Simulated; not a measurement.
```xyz
11
charge 1, multiplicity 1
C     1.0126    0.8520   -0.0945
N    -0.1624    0.7932    0.3900
Si   -1.6425    0.0093   -0.4025
H     2.8002   -1.4144    0.3058
H     1.2127    0.4204   -1.0715
H     1.8190    1.3338    0.4520
H    -0.2844    1.2189    1.3084
H     2.3605   -1.5202    0.9017
H    -2.0301   -1.0389    0.5577
H    -2.6030    1.1209   -0.5137
H    -1.0836   -0.4755   -1.6770
```

What structure does this define?

It has 11 atoms: 1 carbon, 8 hydrogen, 1 nitrogen and 1 silicon (CH₈NSi⁺). Judged by distances it falls into 2 fragments: CH6NSi, H2. This geometry has C1 symmetry. Coordination: 1 C trigonal planar; 1 N trigonal planar; 1 Si tetrahedral.

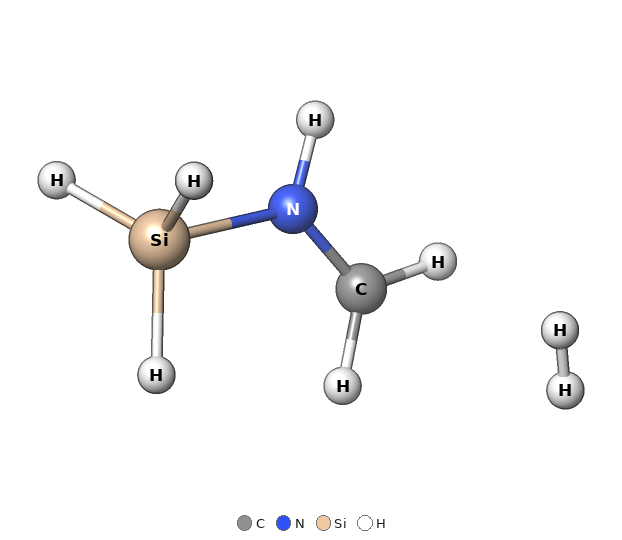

Figure made from data computed with an electronic-structure code.

The B3LYP-D4/def2-TZVPP run behind this (11 atoms in its input) took 4.5 s on 2 threads of Intel Xeon. Command: `dft run in.yaml --threads 2 --pin off --events-out ev --progress --plain --max-ram 4352MiB`. The host was shared, and the program was a development build.
